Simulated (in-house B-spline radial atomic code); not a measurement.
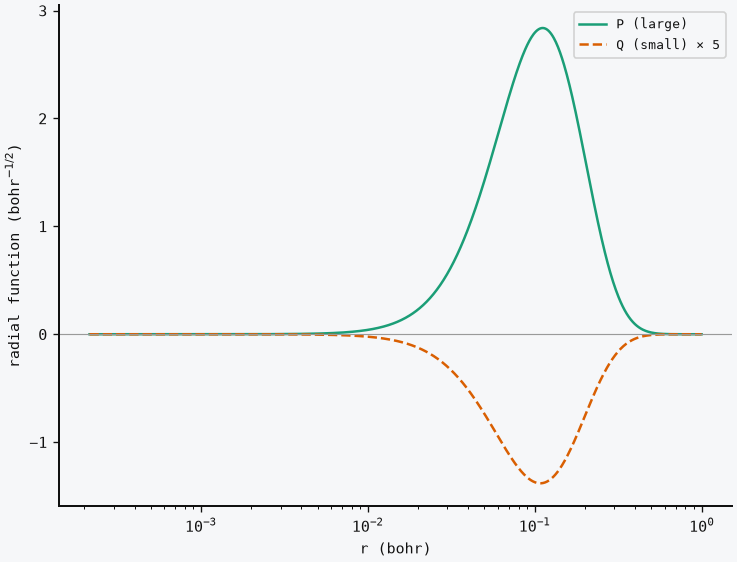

The neptunium ion Np⁶⁵⁺ in the configuration [Ar] 3d9 4d1 (3d3/2: 3, 3d5/2: 6, 4d5/2: 1). All numbers are computed, not measured: Dirac-Hartree-Fock, average of configuration, Fermi nucleus, basis-set limit (an in-house B-spline radial code).

The plot shows the large and small radial components of the 3d5/2 spinor.

**Describe it and give its main numbers.**

The spinor has κ = −3: the large component has l = 2 and 0 radial nodes, the small one has l = 3. The small component carries 0.92 % of the norm; ⟨r⟩ = 0.133 bohr and the eigenvalue is −7691 eV.

Run time: the run behind this took 0.39 s on one thread (processor not recorded).
